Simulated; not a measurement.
# Band gap of Bi2Te3 (quintuple layer) from density functionals to GW, part 2 of 2

Wanted: a ladder of band gaps for Bi2Te3 (quintuple layer), cheapest first.

Density functionals, hybrids and G0W0, plane waves, PAW. Known limits of the many-body steps: not at the basis limit; coarse mesh for a sheet; no spin-orbit coupling.

So far. Step 4 (r2SCAN on the 6×6×1 mesh): The gap stands +0.30 eV against PBE. Step 5 (HSE06 on the 3×3×1 mesh): The gap stands +0.49 eV against PBE.

**6. PBE0 on the 3×3×1 mesh**

PBE0 differs from HSE06 by long-range exchange, so the pair shows what that tail is worth.

This step: DFT, PBE0, plane waves, PAW; PAW set soft_1.

Input file input.yaml:

```yaml
crystal:
  lattice:
    - [4.4255494105, 0.0, 0.0]
    - [-2.2127747053, 3.8326382152, 0.0]
    - [0.0, 0.0, 38.3]
  atoms:
    - { symbol: Te, position: [0.0, 0.0, 0.5] }
    - { symbol: Bi, position: [0.3333333333, 0.6666666667, 0.5538264211] }
    - { symbol: Bi, position: [0.6666666667, 0.3333333333, 0.4461735789] }
    - { symbol: Te, position: [0.6666666667, 0.3333333333, 0.5988334388] }
    - { symbol: Te, position: [0.3333333333, 0.6666666667, 0.4011665612] }
  periodic: [true, true, false]
kpoints:
  mp_grid: { grid: [3, 3, 1] }
  band_path:
    path:
      - [0.0, 0.0, 0.0]
      - [0.5, 0.0, 0.0]
      - [0.3333333333, 0.3333333333, 0.0]
      - [0.1, 0.1, 0.0]
    npoints: 1
hamiltonian:
  xc: pbe0
  pseudopotentials: { kind: paw, paw: { folder: soft_1 } }
scf:
  occupations: { method: fixed }
  n_extra_bands: 5
output:
  eigenvalues: true
```

The run is started by

```bash
dft run input.yaml --threads 4 --pin off --max-ram 17510MiB --backend cpu --events-out ev --progress --plain --runs-dir out
```

Numbers of over 12 decimals in the logs are rounded to 6 here.

What it wrote:

```text
[...]
Crystal: 5 atoms, lattice volume = 649.627 Å³
Basis set: ecut = 420 eV, 12783 PW (Γ)
Bands: 44, of which v1, the nominal top of the filled ones, is band 39 counted from 1 (38 counted from 0)
Symmetry: 12 space group operations
[...]
k-points: 3 of 9
[...]
SCF iter   7: F=-45739.789222 eV  HF=-45739.789244 eV  |F-HF|=2.21e-5  |Δ(HF+E_count)|=   1.11e-4  Δρ=9.11e-5  dr2=3.48e-5  ethr=3.24e-7  ⟨swp⟩=4.7  Hψ=457  notcnv=0
[...]
Internal energy: -45751.377803 eV  (E = F + TS)
E sigma→0 (E₀):  -45751.377803 eV
Fermi energy:    -6.548258 eV
[...]
--- Band table (eV) ---
  k-point 0: bands = [... 35 lower, -7.0009, -6.6119, -6.5483, -6.5483, -4.0919, -3.5313, -3.5313, -2.6253, ... 1 higher]
  k-point 1: bands = [... 35 lower, -7.8417, -7.1403, -6.6495, -6.5787, -3.4962, -2.8170, -2.6040, -1.7170, ... 1 higher]
  k-point 2: bands = [... 35 lower, -8.6193, -7.3222, -6.5835, -6.5835, -3.0341, -2.4144, -2.4144, -1.0071, ... 1 higher]
  the weakly bound empty levels are not read free of the cell's end (exact_exchange)
[key lines of the parts left out:]
Free energy (F): -45751.377803 eV
```

Elapsed: 1.8 min, on 4 threads of Arm Neoverse V1, shared host; peak memory 5.9 GiB.

Numbers from this step:

```yaml
gap: 1.983 eV
valence_top_at: k = (0.100, 0.100, 0.000)
conduction_bottom_at: Γ
least_direct_gap: 2.358 eV
ionisation_potential_top_face: 6.075 eV
electron_affinity_top_face: 4.092 eV
```

The gap stands +1.03 eV against PBE.

**7. G0W0@PBE, 6×6×1 mesh, 773 empty bands, screening to 65 eV, PAW set soft_1 files**

G0W0 replaces the xc potential by the self-energy, built once from these orbitals. Only a window of levels is corrected, while the sums run over the empty bands that the input names. This step takes PAW set soft_1 files.

This step: G0W0 on PBE, plane waves, PAW; PAW set soft_1.

Edit input.yaml of step 6 so:

```diff
@@ -13,12 +13,5 @@
 kpoints:
-  mp_grid: { grid: [3, 3, 1] }
-  band_path:
-    path:
-      - [0.0, 0.0, 0.0]
-      - [0.5, 0.0, 0.0]
-      - [0.3333333333, 0.3333333333, 0.0]
-      - [0.1, 0.1, 0.0]
-    npoints: 1
+  mp_grid: { grid: [6, 6, 1] }
 hamiltonian:
-  xc: pbe0
+  xc: pbe
   pseudopotentials: { kind: paw, paw: { folder: soft_1 } }
@@ -26,4 +19,8 @@
   occupations: { method: fixed }
-  n_extra_bands: 5
-output:
-  eigenvalues: true
+  convergence: { dr2_threshold: 1.0e-10 }
+gw:
+  n_empty_bands: 773
+  ecut_chi: 65.0
+  qp_bands: [v2, c2]
+  qp_kpoints: band_edges
+  screening: { model: contour_deformation }
```

What it wrote:

```text
[...]
Crystal: 5 atoms, lattice volume = 649.627 Å³
Basis set: ecut = 420 eV, 12783 PW (Γ)
Bands: 47, of which v1, the nominal top of the filled ones, is band 39 counted from 1 (38 counted from 0)
Symmetry: 12 space group operations
[...]
k-points: 7 of 36
[...]
1    41     -3.5127   -10.3144    -2.8178   -13.3551  0.7183    -3.2882    -3.2899  root
[...]
6    38     -5.8173   -14.8437     1.2053   -13.3859  0.7026    -6.0723    -6.0698  root
     6    39     -5.8173   -14.8437     1.2053   -13.3859  0.7026    -6.0723    -6.0698  root
     6    40     -3.4477    -9.1239    -3.0311   -12.3523  0.7216    -3.2492    -3.2505  root
     6    41     -2.8642    -9.9384    -3.1999   -13.3866  0.7063    -2.6134    -2.6159  root
[key lines of the parts left out:]
SCF converged after 12 iterations
Free energy (F): -45739.791201 eV
Fermi energy:    -5.477839 eV
```

It took 16 min on 4 threads; peak memory 7.9 GiB.

This step gave:

| Property | Result |
| --- | --- |
| bands summed | 812 |
| plane waves in the screening matrix | 741 |
| G0W0 gap on the mesh | 1.414 eV |
| k of the valence top | 0, 0.1667, 0 |
| k of the conduction bottom | 0, 0, 0 |
| starting gap on the mesh | 0.9921 eV |
| least direct G0W0 gap on the computed points | 1.709 eV |

The gap on the mesh goes from 0.99 eV to 1.41 eV, a correction of +0.42 eV. Between the two edge states, bare exchange in place of the xc potential would open the gap by 4.30 eV, and correlation takes back 3.88 eV. The start differs from the 0.95 eV found before because this mesh misses an edge.

**8. Gap and cost by level**

Times are wall times on 4 threads of Arm Neoverse V1, shared host, good to a factor of about two. G0W0 rows are gaps on the mesh, lowered by the amount that the mesh misses the start's edges, a rough step that assumes the same correction there, and left as they are where G0W0 moved an edge. Each GW time includes its own self-consistent start, and the row with a band path holds that path's cost.

```csv
level,mesh,"empty bands, cutoff",gap (eV),least direct gap (eV),time
PBE,6×6×1,-,0.95,1.23,11 s
PBE+SOC,6×6×1,-,0.20,0.30,2.2 min
r2SCAN,6×6×1,-,1.26,1.60,15 s
HSE06,3×3×1,-,1.44,1.83,1.9 min
PBE0,3×3×1,-,1.98,2.36,1.8 min
G0W0@PBE,6×6×1,"773, 65 eV",1.37,-,16 min
```

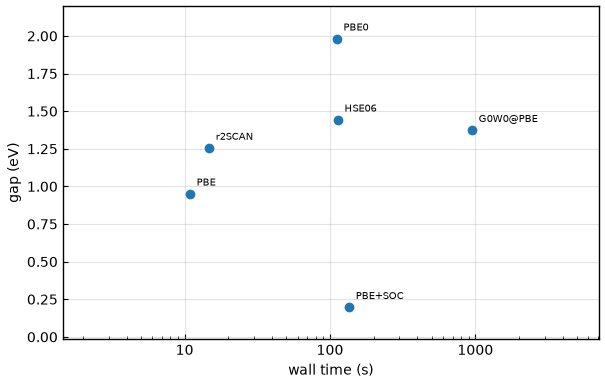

Gap against wall time for each level.

**9. What came out**

- PBE: 0.95 eV
- PBE+SOC: 0.20 eV
- r2SCAN: 1.26 eV
- HSE06: 1.44 eV
- PBE0: 1.98 eV
- G0W0@PBE: 1.37 eV (812 bands)
- how G0W0 is read: gap on the mesh, lowered by the amount that the mesh misses the start's edges, a rough step that assumes the same correction there
- known limits: not at the basis limit; coarse mesh for a sheet; no spin-orbit coupling

**Reading.** The lowest rung within 0.25 eV of G0W0@PBE is r2SCAN (1.26 eV). Of the functionals, HSE06 lies nearest G0W0@PBE (+0.07 eV), at 0.12 times its time. PBE0 lies 0.54 eV above HSE06, from the long-range exchange that HSE06 screens away. Spin-orbit coupling changes the PBE gap by −0.75 eV; only rows marked SOC hold it. Bands and cutoff are finite, so the gap is not at the basis limit. The miss can reach some tenths of an eV and take either sign; the mesh is an error of its own. Where an edge is built on 6p states of lead, bismuth or thallium, scalar-relativistic gaps usually stand too wide, by a few tenths to over one eV. The mesh in the plane is coarse for a sheet; gap and any exciton binding can still move on denser ones.

[Paths, hosts, dates, memory and timing lines, banners, echoed tables and standing remarks are left out of the program output.]

[Logs are printed without paths, hosts, clocks, repeated set-up lines and the standing remarks that a program may print on its own settings, such as how far it seeks lower states.]

[Runs of the session that timed out or met a known fault of the program may be left out.]

[Cells called generated may have been cut or substituted from an entry of the Crystallography Open Database or the Materials Project.]

[Hosts, paths, dates, database ids (printed as entryN), source tags and the programs' standing remarks are cut or masked in the printed files.]
